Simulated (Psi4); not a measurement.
**U-wB97X/def2-TZVP run of C2H4O (SMILES [CH]OC)**

Aim: the energy change on altering one bond length of C2H4O at U-wB97X/def2-TZVP, from 2 runs. Input form: a Python script.

Program for the calculation: Psi4 1.11.

1 further run of the same task is left out (set aside as unsound or not needed).

### 1 The structure to begin with

C2H4O: 7 atoms, total charge 0, spin state triplet. SMILES: `[CH]OC`. The shape is that of a GFN2-xTB optimisation. This is one conformer, not always the lowest.

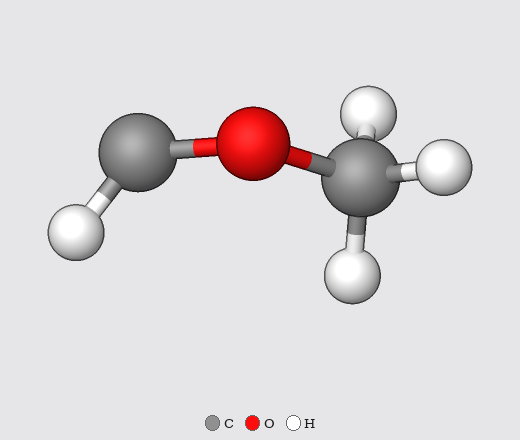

Viewed from a chosen angle; carbon grey, oxygen red, hydrogen white.

### 2 Energy and gradient at U-wB97X/def2-TZVP

The input, run.py:

```python
import psi4

psi4.set_memory(1600000000)
psi4.set_num_threads(1)
psi4.set_output_file('psi4.out', False)

mol = psi4.geometry("""
0 3
C     -2.53414163    -0.66166871    -1.42613851
O     -1.41296712     0.57555389     0.42535845
C      1.29072074     0.63936994     0.53239254
H     -3.23538120    -2.56415048    -1.25545845
H      2.04972924     1.61350486    -1.12355556
H      1.78204953     1.67414617     2.23951443
H      2.06000935    -1.27673676     0.60790600
units bohr
symmetry c1
""")

psi4.set_options({
    'reference': 'uks',
    'puream': True,
    'e_convergence': 1e-09,
    'd_convergence': 1e-08,
    'scf_type': 'pk',
    'dft_radial_points': 99,
    'dft_spherical_points': 590,
    'maxiter': 200,
})

e_tot = psi4.gradient("wb97x/def2-TZVP")
print('gradient / Eh bohr^-1')
print(e_tot.np.round(6))
```

Started as:

```sh
$ python run.py
```

psi4.out:

```text
[...]
  Running in c1 symmetry.
[...]
  Nuclear repulsion =   70.542080188854541
[...]
  Multiplicity = 3
[...]
  Nalpha       = 13
  Nbeta        = 11
[...]
    Number of basis functions: 117
[...]
   @UKS iter   1:  -153.61814717277488   -6.69807e-01   3.45761e-03 DIIS/ADIIS
[...]
   @UKS iter  13:  -153.69992515615854   -8.69704e-12   4.70065e-09 DIIS
[...]
   @S^2 Observed:                2.007412011E+00
[...]
    Orbital Energies [Eh]
    ---------------------
    Alpha Occupied:
       1A    -19.247304     2A    -10.316993     3A    -10.309672
       4A     -1.214698     5A     -0.873360     6A     -0.742628
       7A     -0.627113     8A     -0.594317     9A     -0.587664
      10A     -0.493557    11A     -0.472099    12A     -0.331316
      13A     -0.299702
    Alpha Virtual:
      14A      0.135872    15A      0.164198    16A      0.185358
      17A      0.197102    18A      0.203222    19A      0.265590
      20A      0.285748    21A      0.291410    22A      0.314950
      23A      0.360618    24A      0.388788    25A      0.414697
[...]
  @UKS Final Energy:  -153.69992515615854
   => Energetics <=
    Nuclear Repulsion Energy =             70.5420801888545412
    One-Electron Energy =                -347.4924090370348040
    Two-Electron Energy =                 137.7686206137373688
    DFT Exchange-Correlation Energy =     -14.5182169217156432
    Empirical Dispersion Energy =           0.0000000000000000
    VV10 Nonlocal Energy =                  0.0000000000000000
    Total Energy =                       -153.6999251561585424
[...]
 Multipole Moments:
 ------------------------------------------------------------------------------------
     Multipole            Electronic (a.u.)      Nuclear  (a.u.)        Total (a.u.)
 ------------------------------------------------------------------------------------
 L = 1.  Multiply by 2.5417464519 to convert [e a0] to [Debye]
 Dipole X            :         -2.1959332            2.8867255            0.6907923
 Dipole Y            :          0.4310595           -0.6512129           -0.2201534
 Dipole Z            :         -0.1669753            0.3891186            0.2221433
 Magnitude           :                                                    0.7582936
[...]
  -Total Gradient:
     Atom            X                  Y                   Z
    ------   -----------------  -----------------  -----------------
       1       -0.008463475358    -0.010716366553    -0.000431867503
       2        0.002639949689    -0.000521085158    -0.001433718787
       3       -0.000435388426     0.000928496545     0.004118163376
       4        0.003925236107     0.009970792553    -0.000784371612
       5        0.001052052131     0.000330812232    -0.000925315863
       6        0.000203528904     0.000408851110     0.000006952860
       7        0.001069101355    -0.000381651979    -0.000550975541
[...]
```

The script printed:

```text
gradient / Eh bohr^-1
[[-8.4630e-03 -1.0716e-02 -4.3200e-04]
 [ 2.6400e-03 -5.2100e-04 -1.4340e-03]
 [-4.3500e-04  9.2800e-04  4.1180e-03]
 [ 3.9250e-03  9.9710e-03 -7.8400e-04]
 [ 1.0520e-03  3.3100e-04 -9.2500e-04]
 [ 2.0400e-04  4.0900e-04  7.0000e-06]
 [ 1.0690e-03 -3.8200e-04 -5.5100e-04]]
```

Run time: 57 s. Hardware: 1 thread of Intel Xeon Platinum 8488C (Sapphire Rapids), shared host; peak memory 0.88 GiB.

### 3 The distorted shape: the energy at U-wB97X/def2-TZVP

The input, job.py:

```python
import psi4

psi4.set_memory(1600000000)
psi4.set_num_threads(1)
psi4.core.set_output_file('output.dat', False)

mol = psi4.geometry("""
0 3
C     -0.895701     0.857994    -0.863067
O     -0.302401     1.512704     0.116703
C      1.128329     1.546474     0.173343
H     -1.712090    -1.356890    -0.664360
H      1.529979     2.061964    -0.702947
H      1.388329     2.094054     1.076713
H      1.535419     0.532514     0.213303
symmetry c1
no_reorient
no_com
""")

options = {'basis': 'def2-TZVP', 'reference': 'uks', 'puream': True, 'e_convergence': 1e-09, 'd_convergence': 1e-08, 'scf_type': 'pk', 'dft_radial_points': 99, 'dft_spherical_points': 590, 'maxiter': 200}
psi4.set_options(options)

e_tot, wfn = psi4.energy('wb97x', return_wfn=True)
psi4.oeprop(wfn, 'MULLIKEN_CHARGES', 'LOWDIN_CHARGES', 'QUADRUPOLE', title='WB97X')
print('E =', round(e_tot, 9))
```

Started as:

```sh
$ python job.py
```

output.dat, cut to the lines that bear on the results:

```text
[...]
  Running in c1 symmetry.
[...]
  Nuclear repulsion =   67.855778523622490
[...]
  Multiplicity = 3
[...]
  Nalpha       = 13
  Nbeta        = 11
[...]
    Number of basis functions: 117
[...]
   @UKS iter   1:  -153.44874298647881   -7.67143e-01   3.84295e-03 DIIS/ADIIS
[...]
   @UKS iter  19:  -153.60342567658262   -7.70228e-12   7.54720e-09 DIIS
[...]
   @S^2 Observed:                2.011180281E+00
[...]
  @UKS Final Energy:  -153.60342567658262
   => Energetics <=
    Nuclear Repulsion Energy =             67.8557785236224902
    One-Electron Energy =                -341.7257024472479543
    Two-Electron Energy =                 134.6630071711533105
    DFT Exchange-Correlation Energy =     -14.3965089241104316
    Empirical Dispersion Energy =           0.0000000000000000
    VV10 Nonlocal Energy =                  0.0000000000000000
    Total Energy =                       -153.6034256765826171
[...]
 Multipole Moments:
 ------------------------------------------------------------------------------------
     Multipole            Electronic (a.u.)      Nuclear  (a.u.)        Total (a.u.)
 ------------------------------------------------------------------------------------
 L = 1.  Multiply by 2.5417464519 to convert [e a0] to [Debye]
 Dipole X            :         -2.1533280            3.2469218            1.0935938
 Dipole Y            :        -56.0916167           56.4273771            0.3357604
 Dipole Z            :          6.6494265           -6.2021019            0.4473246
 Magnitude           :                                                    1.2283248
 L = 2.  Multiply by 1.3450342976 to convert [e a0^2] to [Debye ang]
 Quadrupole XX       :        -96.0836520           81.2098261          -14.8738260
 Quadrupole XY       :        -38.2291502           40.7164030            2.4872528
[...]
  Mulliken Charges: (a.u.)
   Center  Symbol    Alpha    Beta     Spin     Total
       1     C     3.54292  2.56133  0.98159 -0.10426
       2     O     4.07067  4.07083 -0.00017 -0.14150
       3     C     3.10904  3.06562  0.04342 -0.17467
       4     H     0.98101  0.01551  0.96549  0.00348
       5     H     0.43017  0.42853  0.00165  0.14130
       6     H     0.43552  0.43030  0.00521  0.13418
       7     H     0.43067  0.42787  0.00280  0.14146
   Total alpha = 13.00000, Total beta = 11.00000, Total charge = -0.00000
  Lowdin Charges: (a.u.)
[...]
```

Standard output:

```text
E = -153.603425677
```

Wall time 45 s (1 thread of Intel Xeon Platinum 8488C (Sapphire Rapids), shared host); peak memory 0.88 GiB.

### 4 Results

At U-wB97X/def2-TZVP:

```
                                                         quantity          value
                                        first shape: total energy  -153.69993 Eh
                                       first shape: dipole moment         1.93 D
                  first shape: HOMO energy (highest over α and β)       -8.16 eV
                   first shape: LUMO energy (lowest over α and β)        0.44 eV
                                                first shape: ⟨S²⟩          2.007
                            first shape: largest force on an atom     0.703 eV/Å
                                    distorted shape: total energy  -153.60343 Eh
                                   distorted shape: dipole moment         3.12 D
              distorted shape: HOMO energy (highest over α and β)       -8.08 eV
               distorted shape: LUMO energy (lowest over α and β)        0.10 eV
                                            distorted shape: ⟨S²⟩          2.011
energy change with the C1–H4 bond stretched from 1.077 to 2.369 Å       2.626 eV
```

In words: With the C1–H4 bond stretched from 1.077 to 2.369 Å the energy rises by 2.63 eV (253 kJ/mol). The first shape isn't relaxed at this level, so the change isn't measured from a minimum. The largest force (first shape) is 0.70 eV/Å: the shape isn't a stationary point for this species at this level.
